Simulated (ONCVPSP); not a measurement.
# Cu: generating and testing an ONCV potential

Task: generate the file, and judge it by its errors in other configurations, its logarithmic derivatives, its ghosts and its cutoff.

Program: ONCVPSP 4.0.1.1 (patched build). Reference atom: LDA (Perdew-Wang 92), scalar-relativistic, spherical and spin-unpolarised. All values are calculated.

**1. The atom and the settings**

The settings as typed:

| Property | Result |
| --- | --- |
| element | copper (Cu, Z = 29) |
| type | optimised norm-conserving Vanderbilt (ONCV) |
| frozen core | [Ar] |
| valence charge | 11 |
| reference configuration | 3d10 4s1 |
| partial waves | 4s: rc 2.00 bohr, ncon 4, nbas 8, qcut 3.6 1/bohr, 1 projector; p scattering state at 0.3 Ha: rc 2.15 bohr, ncon 4, nbas 8, qcut 4.3 1/bohr, 2 projectors, debl 3.3 Ha; 3d: rc 0.95 bohr, ncon 3, nbas 8, qcut 16.6 1/bohr, 2 projectors, debl 0.4 Ha |
| local potential | polynomial inside 0.85 bohr (lpopt 5, dvloc0 4 Ha) |
| core correction | polynomial model core, fcfact 0.5 |

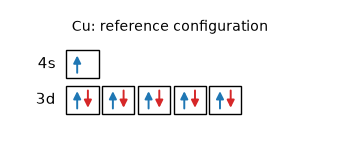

The outer shells as boxes. The arrows follow Hund's rule for the drawing; the calculation itself is spin-unpolarised.

The nodes and maxima of the atom's own shells, from an earlier all-electron run, set the scale for the radii.

All-electron outer shells of the reference configuration (LDA (PZ), scalar-relativistic, ld1.x):

```csv
shell,level (eV),outermost node (bohr),outermost maximum (bohr)
3p,-72.03,0.26,0.62
3d,-5.32,–,0.60
4s,-4.87,0.89,2.24
4p,-0.79,0.98,3.52
```

**2. Generating the potential**

Cu.dat reads:

```
# ATOM AND REFERENCE CONFIGURATION
# atsym  z   nc   nv     iexc    psfile
  Cu 29.00    5    2  -001012      upf
#
#   n    l    f
    1    0    2.00
    2    0    2.00
    2    1    6.00
    3    0    2.00
    3    1    6.00
    3    2   10.00
    4    0    1.00
#
# PSEUDOPOTENTIAL AND OPTIMIZATION
# lmax
    2
#
#   l,   rc,      ep,       ncon, nbas, qcut
    0    2.00    0.00    4    8    3.60
    1    2.15    0.30    4    8    4.30
    2    0.95    0.00    3    8   16.60
#
# LOCAL POTENTIAL
# lloc, lpopt,  rc(5),   dvloc0
    4    5    0.85    4.00
#
# VANDERBILT-KLEINMAN-BYLANDER PROJECTORs
# l, nproj, debl
    0    1    1.50
    1    2    3.30
    2    2    0.40
#
# MODEL CORE CHARGE
# icmod, fcfact, rcfact
    1    0.50    0.00
#
# LOG DERIVATIVE ANALYSIS
# epsh1, epsh2, depsh
   -2.00    5.00    0.02
#
# OUTPUT GRID
# rlmax, drl
    6.00    0.01
#
# TEST CONFIGURATIONS
# ncnf
    4
# nvcnf
#   n    l    f
    2
    3    2   10.00
    4    0    0.00
#
    2
    3    2    9.00
    4    0    0.00
#
    2
    3    2    8.00
    4    0    0.00
#
    2
    3    2   10.00
    4    0    0.50
#
```

On the command line:

```console
$ oncvpsp.x < Cu.dat > Cu.out
```

Output in Cu.out (without the consistency checks and plot data):

```text
ONCVPSP  (Optimized Norm-Conservinng Vanderbilt PSeudopotential)
scalar-relativistic version 4.0.1.1, modified

#   n    l    f        energy (Ha)
    1    0    2.00    -3.2461996E+02
    2    0    2.00    -3.8968717E+01
    2    1    6.00    -3.3678021E+01
    3    0    2.00    -4.1949477E+00
    3    1    6.00    -2.6471307E+00
    3    2   10.00    -1.9566612E-01
    4    0    1.00    -1.7853985E-01

Reference configufation results
  iterations    39
  all-electron total energy (Ha)   -1.65226354D+03

Begin loop to  construct optimized pseudo wave functions
and semi-local pseudopoentials for all angular momenta

Calculating optimized projector #   1

 for l=   0

    Fraction of norm inside rc  0.238541
    Optimizing pswf for qcut=   3.61 a_B^-1,  ecut=   6.52 Ha
    Residual kinetic energy error=  2.24D-04 Ha

    Energy error per electron        Cutoff
         Ha          eV             Ha
         0.01000     0.27211        3.26
         0.00100     0.02721        5.28
         0.00010     0.00272        9.40
         0.00001     0.00027       35.96

   Wellstate for l =  1  n =  5
     eigenvalue =   0.3000
     asymptotic potential =   0.8000
     half-point radius =  8.4253

   Wellstate for l =  1  n =  6
     eigenvalue =   3.6000
     asymptotic potential =   4.1000
     half-point radius =  3.4020

Calculating optimized projector #   1

 for l=   1

    Fraction of norm inside rc  0.121664
    Optimizing pswf for qcut=   4.29 a_B^-1,  ecut=   9.21 Ha
    Residual kinetic energy error=  6.47D-06 Ha

    Energy error per electron        Cutoff
         Ha          eV             Ha
         0.01000     0.27211        1.15
         0.00100     0.02721        4.59
         0.00010     0.00272        7.00
         0.00001     0.00027        9.08

Calculating optimized projector #   2

 for l=   1

    Fraction of norm inside rc  0.170574
    Optimizing pswf for qcut=   4.29 a_B^-1,  ecut=   9.21 Ha
    Residual kinetic energy error=  5.56D-03 Ha

    Energy error per electron        Cutoff
         Ha          eV             Ha
         0.01000     0.27211        8.71
         0.00100     0.02721       12.32
         0.00010     0.00272       17.53
         0.00001     0.00027       46.70

   Wellstate for l =  2  n =  4
     eigenvalue =   0.2043
     asymptotic potential =   0.7043
     half-point radius =  9.4186

Calculating optimized projector #   1

 for l=   2

    Fraction of norm inside rc  0.561936
    Optimizing pswf for qcut=  16.62 a_B^-1,  ecut= 138.06 Ha
    Residual kinetic energy error=  1.37D-05 Ha

    Energy error per electron        Cutoff
         Ha          eV             Ha
         0.01000     0.27211       86.11
         0.00100     0.02721      103.57
         0.00010     0.00272      117.99
         0.00001     0.00027      284.46

Calculating optimized projector #   2

 for l=   2

    Fraction of norm inside rc  0.024702
    Optimizing pswf for qcut=  16.62 a_B^-1,  ecut= 138.06 Ha
    Residual kinetic energy error=  4.88D-08 Ha

    Energy error per electron        Cutoff
         Ha          eV             Ha
         0.01000     0.27211       57.67
         0.00100     0.02721       80.90
         0.00010     0.00272       99.40
         0.00001     0.00027      114.46

Construct Vanderbilt / Kleinmman-Bylander projectors

B matrix Hermiticity error, ll=   1
   1   2    1.0086E-04

  Orthonormal projector coefficients  6.1552E+00  5.4132E-01

B matrix Hermiticity error, ll=   2
   1   2    2.4854E-05

  Orthonormal projector coefficients -1.9241E+01 -4.8175E+00

Model core correction analysis
  based on d2Exc/dn_idn_j

d2excae - all-electron derivatives

   -2.349413D-02   -4.005160D-03
   -4.005043D-03   -4.449759D-03

d2excps - pseudofunction derivatives with no core correction

   -4.022483D-02   -4.630894D-03
   -4.630800D-03   -4.948152D-03

rms 2nd derivative error    8.380749E-03

Polynomial model core charge

d2excps - pseudofunction derivatives with core correction

   -2.832307D-02   -3.900032D-03
   -3.899917D-03   -4.530447D-03

rms 2nd derivative error    2.415951E-03

Pseudoatom total energy  -50.456717

Diagnostic tests using Vanderbilt-Kleinman-Bylander pseudopotentials
  1 or more projectors used as specified by nproj input data

   l    rcore       rmatch      e in        delta e   norm test  slope test

   0   2.0074023   2.0683513  -0.1785398  -0.0000005   1.0000003   0.9999918

   1   2.1568015   2.2222867   0.3000000   0.0000023   1.0000413   1.0000413
   1   2.1568015   2.2222867   3.6000000   0.0000493   1.0003111   1.0003111

   2   0.9503571   0.9792120  -0.1956661  -0.0000193   1.0001360   1.0000985
   2   0.9503571   0.9792120   0.2043339  -0.0000313   1.0002644   1.0002644

 Testing for bound ghosts
   n   l    E NL Schr. Eq   E Basis Diag.   E Cutoff

       0                       -4.712902     46.20  WARNING - GHOST(-)
   1   0       -0.178540       -0.165505     46.20

   2   1       -0.028828        0.015356     64.69

   3   2       -0.195685       -0.163303    380.95

 Testing for highly-localized positive-energy ghosts
       l    <radius>/rc     E Basis Diag.   E Cutoff

       1        0.334848        4.438597     64.69  WARNING - GHOST(+)

Test configuration 0

   n   l     f        eae           eps        diff
   1   0  2.0000 -324.61996195
   2   0  2.0000  -38.96871653
   2   1  6.0000  -33.67802090
   3   0  2.0000   -4.19494765
   3   1  6.0000   -2.64713068
   3   2 10.0000   -0.19566612   -0.19568543   -1.93D-05
   4   0  1.0000   -0.17853985   -0.17854031   -4.68D-07

    Total energies and differences
      AE_ref= -1.65226354D+03  AE_tst= -1.65226354D+03  dif=  0.00D+00
      PS_ref= -5.04567166D+01  PS_tst= -5.04567166D+01  dif=  1.21D-13
      PSP excitation error= -1.21D-13

Test configuration 1

   n   l     f        eae           eps        diff
   1   0  2.0000 -324.93950587
   2   0  2.0000  -39.27851046
   2   1  6.0000  -33.98869132
   3   0  2.0000   -4.51415194
   3   1  6.0000   -2.96742625
   3   2 10.0000   -0.51474213   -0.51352273    1.22D-03

    Total energies and differences
      AE_ref= -1.65226354D+03  AE_tst= -1.65195377D+03  dif=  3.10D-01
      PS_ref= -5.04567166D+01  PS_tst= -5.01463244D+01  dif=  3.10D-01
      PSP excitation error= -6.29D-04

Test configuration 2

   n   l     f        eae           eps        diff
   1   0  2.0000 -325.56606652
   2   0  2.0000  -39.91728589
   2   1  6.0000  -34.62600406
   3   0  2.0000   -5.13741963
   3   1  6.0000   -3.58579148
   3   2  9.0000   -1.10195248   -1.10601618   -4.06D-03

    Total energies and differences
      AE_ref= -1.65226354D+03  AE_tst= -1.65115671D+03  dif=  1.11D+00
      PS_ref= -5.04567166D+01  PS_tst= -4.93486439D+01  dif=  1.11D+00
      PSP excitation error= -1.24D-03

Test configuration 3

psatom: WARNING lschvkbb convergence error n,l,iter=   3   2   3
ea(ii),et,emin,emax -1.956854E-01 -2.152540E-01 -2.152540E-01 -2.152540E-01
run_config: WARNING for fully non-local PS atom, stg. 1
 WARNING no output for configuration 4

Test configuration 4

   n   l     f        eae           eps        diff
   1   0  2.0000 -324.77185203
   2   0  2.0000  -39.11635318
   2   1  6.0000  -33.82604311
   3   0  2.0000   -4.34683201
   3   1  6.0000   -2.79953617
   3   2 10.0000   -0.34780637   -0.34722126    5.85D-04
   4   0  0.5000   -0.30830996   -0.30887376   -5.64D-04

    Total energies and differences
      AE_ref= -1.65226354D+03  AE_tst= -1.65214225D+03  dif=  1.21D-01
      PS_ref= -5.04567166D+01  PS_tst= -5.03353400D+01  dif=  1.21D-01
      PSP excitation error= -9.52D-05
```

It took 4.6 s on 1 thread of Neoverse-N1, shared host.

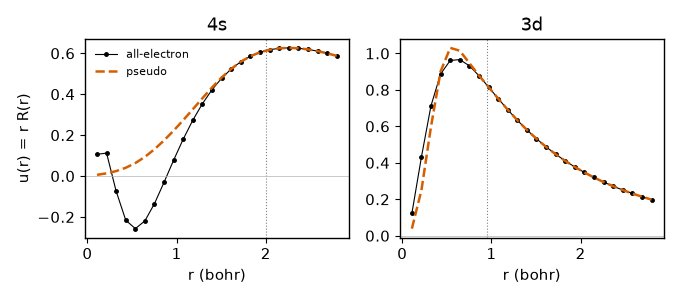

All-electron and pseudo partial waves (4s, 3d), with the matching radii dotted. The curves join 26 sampled radii, too few to resolve the innermost nodes.

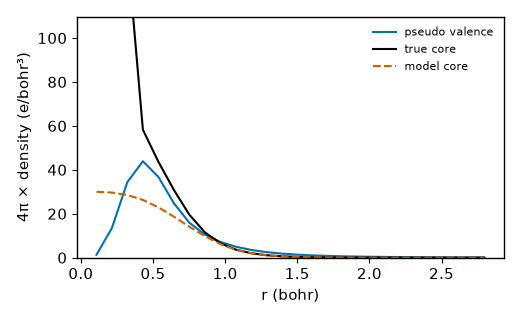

Valence density, true core and model core. The true core is left out near the nucleus, where the program caps it.

**3. The configuration tests of the same run**

1 test gave no usable energy difference (3d8 4s0).

Energies count from the reference configuration 3d10 4s1; the error is all-electron less pseudo.

```csv
valence configuration,charge,ΔE all-electron (eV),error AE − PS (meV)
3d10 4s0,+1,8.429,-17
3d9 4s0,+2,30.118,-34
3d10 4s0.5,+0.5,3.300,-2.6
```

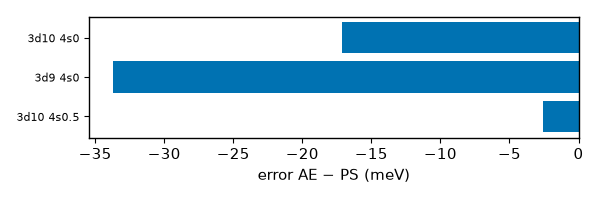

Error of the potential in each test configuration.

**4. Scattering by logarithmic derivatives**

Taken from the files of the generation run. The phase is arctan(r·R′/R) of the radial function R, unwrapped, with energies in Ha. A pole is an energy at which the radial function vanishes at the test radius. The pseudo phase is shifted by a multiple of π to meet the all-electron one at the reference energy. Levels narrower than the energy grid can be missing from the poles. The last column is the largest difference on the grid between −0.5 and +0.5 Ha.

| channel | radius (bohr) | reference (Ha) | poles AE | poles PS | window around the reference with phases within 0.05 rad (Ha) | largest difference near zero (rad) |
| --- | --- | --- | --- | --- | --- | --- |
| s | 2.03 | -0.18 | 1.83 | 1.62 | below 2.0 | 0.005 |
| p | 2.18 | 0.30 | 2.00 | 1.98, 4.45 | below 4.0 | 0.007 |
| d | 0.96 | -0.20 | 2.35 | 2.35 | the whole range | 0.000 |

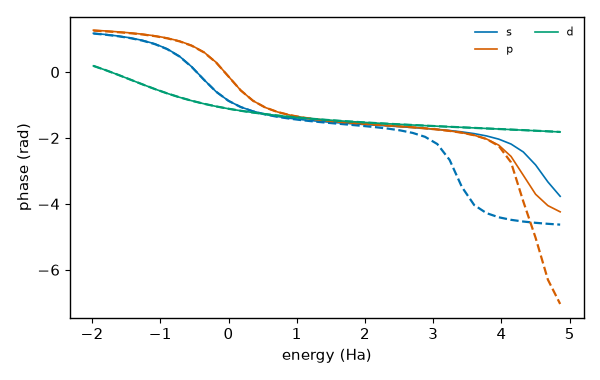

Phases by channel: all-electron solid, pseudo dashed.

**5. Convergence and ghost test**

From the same output: the cutoffs (Ha) at which the residual kinetic energy of the hardest occupied pseudo-wave falls to 1 and 0.1 mHa per electron are 104 Ha and 118 Ha.

The program's own ghost test: GHOST(-) flagged for s at -128.2 eV; GHOST(+) flagged for p at 120.8 eV.

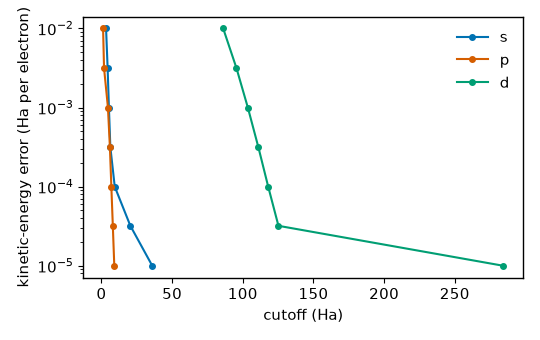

Convergence profile of the first projector's wave in each channel.

**6. Outcome**

```
                                                quantity                                   value
  cutoffs for 1 and 0.1 mHa per electron, occupied waves                       104 Ha and 118 Ha
                                            bound ghosts                         s at -128.24 eV
                                          GHOST(+) flags                             p at 121 eV
                            largest test error (AE − PS)  -34 meV, for 3d9 4s0 (1 test unsolved)
largest phase difference near zero energy, channels read                               0.007 rad
 rms error of d²Exc/dn², without and with the model core                       8.38 and 2.42 mHa
```

It has a bound ghost (s), a state that the atom doesn't have, and that rules the file out. The worst unpolarised test, 3d9 4s0, is off by 34 meV on 30.1 eV; by total energies transferability rates as fair where solved. Of the tests 1 gave no usable energy difference, which is a warning in itself. The potential is very hard: the looser tolerance needs 104 Ha. At the looser tolerance the 3d wave is the slowest; 4s needs 5 Ha. Near zero energy the phases of the channels with partial waves agree within 0.007 rad. The program also flags highly localised states, GHOST(+) (p). All of this concerns the isolated atom, not yet a solid.
